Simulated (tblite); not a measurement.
C5H12S2Si: geometry relaxation (part 1 of 4)

System: C5H12S2Si.
Method: GFN2-xTB geometry optimisation, gas phase (tblite 0.8.0).

It belongs to a series of runs on one base structure; here: H on Si replaced by SH.

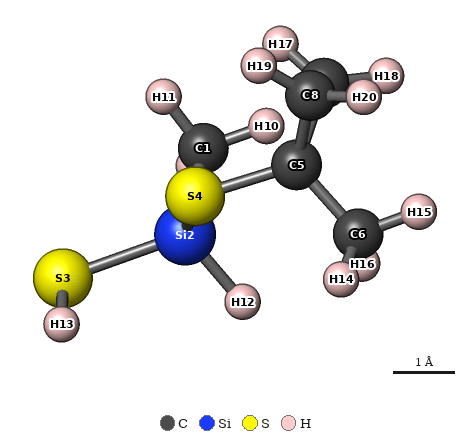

Fig. 1: The structure as given in the input (ball-and-stick view, seen at a tilt; atoms are numbered from 1 in the order of the input). Bond lengths as drawn: C–C 1.50 to 1.52 Å, C–H 1.08 to 1.10 Å, C–S 1.76 Å, C–Si 1.85 Å, H–S 1.35 Å, H–Si 1.47 Å and S–Si 2.15 Å.

The input
```
{"job": {"kind": "relax", "xc": "GFN2-xTB", "basis": "xTB"}, "charge": 0, "multiplicity": 1}
C      1.984900    -1.621900     0.168200
Si     1.980100     0.108700    -0.481500
S      3.863400     1.034300    -0.004000
S      0.436100     1.272900     0.455300
C     -1.093100     0.537400    -0.006900
C     -1.493300     0.769100    -1.454800
C     -1.555000    -0.724400     0.668500
C     -2.202800     0.583800     1.015100
H      2.813200    -2.203300    -0.240700
H      1.049600    -2.143100    -0.097000
H      2.060700    -1.648700     1.258200
H      1.785200     0.141300    -1.939800
H      3.460900     2.286500    -0.295700
H     -1.490100     1.838400    -1.692900
H     -2.496600     0.392600    -1.656600
H     -0.806700     0.264400    -2.127900
H     -0.935200    -1.178400     1.441200
H     -2.132900    -1.452000     0.100100
H     -2.013700     1.007400     1.995700
H     -3.219700     0.745700     0.675200
```

The first line tells a small driver script what to run in tblite; the rest is the geometry in Å.

Run on 1 CPU thread, shared host.

Run as:
```bash
OMP_NUM_THREADS=1 python <driver script> task.json out
```

The program's output
```
step      E/eV     max force
  0    -682.05583    1.490
  1    -682.12117    0.471
  2    -682.13279    0.218
  3    -682.13729    0.163
  4    -682.14228    0.189
  5    -682.14597    0.190
  6    -682.14871    0.132
  7    -682.15052    0.087
  8    -682.15186    0.088
  9    -682.15298    0.076
 10    -682.15403    0.075
 11    -682.15511    0.084
 12    -682.15623    0.097
 13    -682.15731    0.071
 14    -682.15836    0.078
 15    -682.15941    0.073
 16    -682.16040    0.070
 17    -682.16124    0.055
 18    -682.16193    0.051
 19    -682.16256    0.064
 20    -682.16320    0.060
 21    -682.16383    0.057
 22    -682.16439    0.063
 23    -682.16487    0.048
 24    -682.16525    0.051
 25    -682.16555    0.039
 26    -682.16583    0.042
 27    -682.16613    0.045
 28    -682.16651    0.052
 29    -682.16699    0.056
 30    -682.16753    0.066
 31    -682.16804    0.063
 32    -682.16848    0.050
 33    -682.16885    0.042
 34    -682.16922    0.046
 35    -682.16966    0.050
 36    -682.17016    0.059
 37    -682.17062    0.050
 38    -682.17096    0.039
 39    -682.17121    0.037
 40    -682.17142    0.040
 41    -682.17161    0.044
 42    -682.17183    0.037
 43    -682.17211    0.055
 44    -682.17244    0.063
 45    -682.17275    0.066
 46    -682.17310    0.042
 47    -682.17335    0.028
 48    -682.17347    0.030
 49    -682.17377    0.041
 50    -682.17400    0.042
 51    -682.17423    0.032
 52    -682.17445    0.039
 53    -682.17477    0.049
 54    -682.17513    0.052
 55    -682.17534    0.082
 56    -682.17561    0.038
 57    -682.17577    0.030
 58    -682.17599    0.031
 59    -682.17619    0.039
 60    -682.17637    0.027
 61    -682.17646    0.018
 62    -682.17650    0.016
 63    -682.17656    0.020
 64    -682.17663    0.026
 65    -682.17672    0.024
 66    -682.17680    0.017
 67    -682.17686    0.019
 68    -682.17693    0.020
 69    -682.17701    0.020
 70    -682.17708    0.017
 71    -682.17713    0.014
 72    -682.17718    0.016
 73    -682.17724    0.020
 74    -682.17733    0.022
 75    -682.17744    0.023
 76    -682.17753    0.024
 77    -682.17760    0.016
 78    -682.17763    0.014
 79    -682.17766    0.039
 80    -682.17769    0.021
 81    -682.17774    0.015
 82    -682.17782    0.016
 83    -682.17788    0.016
 84    -682.17797    0.016
 85    -682.17807    0.020
 86    -682.17815    0.019
 87    -682.17822    0.020
 88    -682.17828    0.019
 89    -682.17833    0.018
 90    -682.17837    0.019
 91    -682.17841    0.021
 92    -682.17846    0.019
 93    -682.17852    0.013
 94    -682.17857    0.016
 95    -682.17861    0.017
 96    -682.17865    0.015
 97    -682.17870    0.015
 98    -682.17878    0.021
 99    -682.17887    0.021
100    -682.17894    0.020
101    -682.17900    0.022
102    -682.17907    0.024
103    -682.17918    0.033
104    -682.17938    0.044
105    -682.17966    0.043
106    -682.17995    0.031
107    -682.18018    0.031
108    -682.18036    0.030
109    -682.18056    0.037
110    -682.18079    0.034
111    -682.18102    0.034
112    -682.18123    0.044
113    -682.18147    0.043
114    -682.18181    0.051
115    -682.18228    0.045
116    -682.18248    0.030
117    -682.18260    0.026
118    -682.18272    0.029
119    -682.18289    0.039
120    -682.18307    0.040
121    -682.18324    0.038
122    -682.18339    0.028
123    -682.18354    0.030
124    -682.18368    0.036
125    -682.18384    0.035
126    -682.18395    0.026
127    -682.18403    0.025
128    -682.18412    0.021
129    -682.18424    0.036
130    -682.18441    0.046
131    -682.18462    0.040
132    -682.18482    0.031
133    -682.18498    0.027
134    -682.18515    0.033
135    -682.18535    0.042
136    -682.18553    0.036
137    -682.18565    0.020
138    -682.18572    0.021
139    -682.18576    0.017
140    -682.18581    0.016
141    -682.18585    0.013
142    -682.18588    0.014
143    -682.18591    0.017
144    -682.18594    0.016
145    -682.18597    0.010
```

Trajectory as extended XYZ (Å, eV, eV/Å), 41 of the 146 frames kept, from step=0 to step=145
```
20
Properties=species:S:1:pos:R:3:forces:R:3 step=0 energy=-682.05583
C     1.9849   -1.6219    0.1682   -0.2830  -1.2180   0.3000
Si    1.9801    0.1087   -0.4815   -0.1330   0.6710  -0.5350
S     3.8634    1.0343   -0.0040   -0.2700   0.4550  -0.1770
S     0.4361    1.2729    0.4553    0.7580   0.6720   0.4230
C    -1.0931    0.5374   -0.0069   -1.3350  -0.4600  -0.4750
C    -1.4933    0.7691   -1.4548   -0.0130   0.1250   0.0410
C    -1.5550   -0.7244    0.6685    0.0260  -0.2320   0.2690
C    -2.2028    0.5838    1.0151   -0.0620  -0.0560   0.1150
H     2.8132   -2.2033   -0.2407   -0.1380   0.0810   0.1020
H     1.0496   -2.1431   -0.0970    0.4130   0.1930   0.0770
H     2.0607   -1.6487    1.2582    0.0570   0.0030  -0.1480
H     1.7852    0.1413   -1.9398    0.0810   0.0440   0.1560
H     3.4609    2.2865   -0.2957    0.1820  -0.4450   0.1550
H    -1.4901    1.8384   -1.6929    0.0880  -0.1880   0.1290
H    -2.4966    0.3926   -1.6566    0.0710  -0.0270   0.1390
H    -0.8067    0.2644   -2.1279    0.1160  -0.0260  -0.0630
H    -0.9352   -1.1784    1.4412   -0.0460   0.1400  -0.3080
H    -2.1329   -1.4520    0.1001    0.2170   0.2240   0.0570
H    -2.0137    1.0074    1.9957    0.0880  -0.0510  -0.2070
H    -3.2197    0.7457    0.6752    0.1850   0.0960  -0.0460
20
Properties=species:S:1:pos:R:3:forces:R:3 step=4 energy=-682.14228
C     1.9796   -1.6455    0.1745   -0.0160   0.0140  -0.0110
Si    1.9664    0.1206   -0.4931   -0.1050  -0.0020   0.0670
S     3.8511    1.0451   -0.0143   -0.0250  -0.1180  -0.0390
S     0.4501    1.3059    0.4736   -0.1800  -0.0240  -0.0510
C    -1.1292    0.5300   -0.0153    0.1290   0.0640   0.0750
C    -1.4949    0.7661   -1.4596    0.0240  -0.0210   0.0700
C    -1.5614   -0.7283    0.6782    0.0570   0.0120  -0.0440
C    -2.2133    0.5747    1.0202   -0.0090   0.0530  -0.0270
H     2.8114   -2.2087   -0.2360   -0.0130  -0.0210   0.0240
H     1.0564   -2.1489   -0.0965    0.0230  -0.0720   0.0200
H     2.0658   -1.6528    1.2585    0.0170  -0.0340  -0.0100
H     1.7903    0.1475   -1.9412    0.0100   0.0530  -0.0290
H     3.4678    2.2765   -0.2878   -0.0170   0.1060   0.0200
H    -1.4820    1.8319   -1.6826    0.0330  -0.0070   0.0260
H    -2.4968    0.3892   -1.6513   -0.0140  -0.0270  -0.0260
H    -0.7994    0.2640   -2.1298    0.0210  -0.0140   0.0070
H    -0.9246   -1.1730    1.4261    0.1010   0.0120  -0.0370
H    -2.1232   -1.4462    0.1002    0.0050  -0.0500  -0.0340
H    -2.0019    1.0086    1.9840    0.0570   0.0390  -0.0070
H    -3.2173    0.7539    0.6723   -0.0960   0.0360   0.0070
20
Properties=species:S:1:pos:R:3:forces:R:3 step=7 energy=-682.15052
C     1.9770   -1.6483    0.1748   -0.0250  -0.0240   0.0040
Si    1.9466    0.1218   -0.4894   -0.0310  -0.0010  -0.0030
S     3.8410    1.0374   -0.0248   -0.0530   0.0150  -0.0370
S     0.4340    1.3188    0.4759    0.0020  -0.0420  -0.0440
C    -1.1299    0.5345   -0.0109   -0.0480  -0.0370  -0.0630
C    -1.4931    0.7613   -1.4564    0.0070   0.0240  -0.0030
C    -1.5592   -0.7269    0.6772    0.0420   0.0090  -0.0280
C    -2.2195    0.5751    1.0193    0.0510   0.0360  -0.0220
H     2.8100   -2.2143   -0.2317   -0.0070   0.0510  -0.0150
H     1.0592   -2.1634   -0.0943    0.0100  -0.0440   0.0330
H     2.0701   -1.6594    1.2588   -0.0170  -0.0060  -0.0150
H     1.7934    0.1576   -1.9448   -0.0290   0.0340   0.0660
H     3.4694    2.2830   -0.2805    0.0050  -0.0380   0.0420
H    -1.4741    1.8281   -1.6744   -0.0090  -0.0020  -0.0230
H    -2.4969    0.3846   -1.6516    0.0640   0.0080  -0.0120
H    -0.7942    0.2625   -2.1281   -0.0180  -0.0140   0.0550
H    -0.9063   -1.1688    1.4145    0.0080   0.0220  -0.0080
H    -2.1168   -1.4491    0.0963    0.0480   0.0130   0.0060
H    -1.9896    1.0143    1.9773   -0.0320   0.0180   0.0070
H    -3.2262    0.7620    0.6728    0.0300  -0.0230   0.0600
20
Properties=species:S:1:pos:R:3:forces:R:3 step=11 energy=-682.15511
C     1.9708   -1.6523    0.1753   -0.0100  -0.0120   0.0070
Si    1.9311    0.1191   -0.4858    0.0170  -0.0280   0.0100
S     3.8277    1.0317   -0.0365    0.0390  -0.0390   0.0160
S     0.4265    1.3200    0.4699    0.0230   0.0470   0.0270
C    -1.1335    0.5350   -0.0176    0.0410   0.0590   0.0440
C    -1.4913    0.7632   -1.4586   -0.0030  -0.0040  -0.0290
C    -1.5519   -0.7239    0.6736   -0.0010   0.0080   0.0190
C    -2.2147    0.5785    1.0176   -0.0130  -0.0360   0.0330
H     2.8094   -2.2064   -0.2341    0.0130   0.0290  -0.0260
H     1.0603   -2.1821   -0.0868   -0.0170  -0.0270   0.0020
H     2.0689   -1.6640    1.2581   -0.0080   0.0040   0.0190
H     1.7868    0.1701   -1.9366   -0.0580   0.0050  -0.0330
H     3.4687    2.2825   -0.2680   -0.0390   0.0120   0.0230
H    -1.4716    1.8286   -1.6764   -0.0030   0.0250  -0.0500
H    -2.4896    0.3827   -1.6562   -0.0570  -0.0040  -0.0390
H    -0.7911    0.2574   -2.1193    0.0450  -0.0120  -0.0420
H    -0.8934   -1.1615    1.4073    0.0250   0.0120   0.0150
H    -2.1048   -1.4495    0.0948   -0.0040  -0.0120  -0.0010
H    -1.9880    1.0211    1.9746    0.0230   0.0040   0.0100
H    -3.2254    0.7605    0.6847   -0.0130  -0.0300  -0.0040
20
Properties=species:S:1:pos:R:3:forces:R:3 step=14 energy=-682.15836
C     1.9636   -1.6586    0.1771    0.0020  -0.0010   0.0010
Si    1.9208    0.1130   -0.4829   -0.0060   0.0360  -0.0150
S     3.8219    1.0233   -0.0442    0.0350  -0.0020   0.0160
S     0.4269    1.3296    0.4697   -0.0330   0.0140   0.0050
C    -1.1344    0.5431   -0.0193   -0.0040   0.0100   0.0150
C    -1.4904    0.7647   -1.4661    0.0130  -0.0130   0.0520
C    -1.5451   -0.7203    0.6737    0.0580   0.0090  -0.0220
C    -2.2123    0.5760    1.0215   -0.0060   0.0460  -0.0150
H     2.8109   -2.1939   -0.2408   -0.0160  -0.0110   0.0150
H     1.0587   -2.2025   -0.0798    0.0240   0.0130  -0.0090
H     2.0663   -1.6673    1.2604    0.0060  -0.0110  -0.0110
H     1.7701    0.1813   -1.9333   -0.0510  -0.0250  -0.0180
H     3.4617    2.2802   -0.2520   -0.0330  -0.0430   0.0300
H    -1.4703    1.8315   -1.6877    0.0020  -0.0610  -0.0480
H    -2.4899    0.3814   -1.6663    0.0340   0.0250  -0.0150
H    -0.7824    0.2519   -2.1174   -0.0320   0.0490  -0.0120
H    -0.8791   -1.1526    1.4037    0.0220  -0.0010   0.0150
H    -2.0935   -1.4501    0.0945    0.0000   0.0120   0.0210
H    -1.9836    1.0270    1.9741    0.0310  -0.0200   0.0250
H    -3.2250    0.7529    0.6951   -0.0450  -0.0270  -0.0270
20
Properties=species:S:1:pos:R:3:forces:R:3 step=18 energy=-682.16193
C     1.9576   -1.6613    0.1779    0.0170   0.0350  -0.0150
Si    1.9103    0.1133   -0.4824   -0.0110   0.0080   0.0060
S     3.8215    1.0125   -0.0486   -0.0380  -0.0290  -0.0080
S     0.4234    1.3428    0.4704    0.0050   0.0080  -0.0120
C    -1.1354    0.5540   -0.0197    0.0080  -0.0030  -0.0210
C    -1.4875    0.7648   -1.4680   -0.0020   0.0150  -0.0370
C    -1.5301   -0.7133    0.6731   -0.0240   0.0090   0.0310
C    -2.2106    0.5787    1.0234    0.0070  -0.0230  -0.0030
H     2.8098   -2.1843   -0.2447    0.0000  -0.0300   0.0180
H     1.0608   -2.2195   -0.0757    0.0050   0.0440  -0.0250
H     2.0650   -1.6726    1.2607    0.0090   0.0030  -0.0120
H     1.7408    0.1861   -1.9325   -0.0200  -0.0330   0.0180
H     3.4467    2.2685   -0.2283   -0.0130  -0.0140   0.0310
H    -1.4686    1.8254   -1.7094    0.0100   0.0420   0.0140
H    -2.4846    0.3841   -1.6785   -0.0090  -0.0240   0.0320
H    -0.7788    0.2547   -2.1182    0.0120  -0.0250  -0.0040
H    -0.8605   -1.1425    1.4028    0.0110   0.0220  -0.0100
H    -2.0804   -1.4467    0.0996    0.0220   0.0150   0.0110
H    -1.9749    1.0276    1.9768   -0.0250  -0.0140  -0.0250
H    -3.2298    0.7383    0.7014    0.0350  -0.0070   0.0100
20
Properties=species:S:1:pos:R:3:forces:R:3 step=22 energy=-682.16439
C     1.9571   -1.6581    0.1757    0.0020  -0.0400   0.0110
Si    1.8978    0.1155   -0.4811   -0.0050  -0.0300  -0.0030
S     3.8123    0.9979   -0.0545    0.0100   0.0090  -0.0030
S     0.4198    1.3555    0.4676    0.0030   0.0100  -0.0060
C    -1.1350    0.5612   -0.0243    0.0060   0.0080   0.0100
C    -1.4850    0.7677   -1.4751    0.0020  -0.0100   0.0220
C    -1.5197   -0.7064    0.6759    0.0400  -0.0180  -0.0450
C    -2.2072    0.5784    1.0228    0.0010   0.0160  -0.0010
H     2.8091   -2.1842   -0.2433    0.0190   0.0090  -0.0180
H     1.0639   -2.2201   -0.0796   -0.0270   0.0320  -0.0190
H     2.0663   -1.6755    1.2578   -0.0080   0.0240   0.0120
H     1.7127    0.1810   -1.9282   -0.0080  -0.0250  -0.0130
H     3.4318    2.2557   -0.2005    0.0010   0.0100   0.0300
H    -1.4647    1.8283   -1.7218   -0.0060  -0.0150   0.0250
H    -2.4813    0.3809   -1.6799   -0.0030   0.0070   0.0060
H    -0.7744    0.2517   -2.1196   -0.0100  -0.0030  -0.0020
H    -0.8415   -1.1291    1.4005    0.0170   0.0110   0.0120
H    -2.0656   -1.4425    0.1053   -0.0060  -0.0420  -0.0180
H    -1.9732    1.0267    1.9750   -0.0070   0.0380   0.0200
H    -3.2283    0.7262    0.7073   -0.0210   0.0110  -0.0190
20
Properties=species:S:1:pos:R:3:forces:R:3 step=25 energy=-682.16555
C     1.9581   -1.6599    0.1755   -0.0120   0.0090  -0.0030
Si    1.8935    0.1129   -0.4812    0.0170   0.0050  -0.0160
S     3.8097    0.9927   -0.0568    0.0040   0.0210  -0.0110
S     0.4200    1.3615    0.4652    0.0180  -0.0080  -0.0110
C    -1.1333    0.5647   -0.0251   -0.0090  -0.0120  -0.0020
C    -1.4841    0.7679   -1.4761   -0.0050  -0.0070   0.0180
C    -1.5123   -0.7054    0.6731   -0.0130   0.0090   0.0160
C    -2.2056    0.5789    1.0222   -0.0020  -0.0100  -0.0040
H     2.8112   -2.1844   -0.2444   -0.0080   0.0070  -0.0040
H     1.0614   -2.2134   -0.0850   -0.0090  -0.0160   0.0060
H     2.0659   -1.6732    1.2578   -0.0150  -0.0070   0.0030
H     1.6999    0.1730   -1.9279    0.0020  -0.0190  -0.0040
H     3.4254    2.2515   -0.1847    0.0060   0.0070   0.0300
H    -1.4640    1.8289   -1.7229   -0.0080  -0.0300   0.0120
H    -2.4812    0.3800   -1.6781    0.0130   0.0180   0.0030
H    -0.7742    0.2497   -2.1209   -0.0270   0.0160   0.0150
H    -0.8325   -1.1218    1.4011   -0.0030   0.0040  -0.0180
H    -2.0598   -1.4456    0.1061    0.0380   0.0040   0.0090
H    -1.9748    1.0302    1.9755   -0.0070   0.0040  -0.0260
H    -3.2285    0.7225    0.7066    0.0200   0.0040  -0.0120
```

Run time: the GFN2-xTB geometry optimisation behind this (20 atoms in its input) took 2.6 s of wall time on one thread of Arm Neoverse N1, with a peak memory of 0.18 GiB. The machine was shared with other jobs.
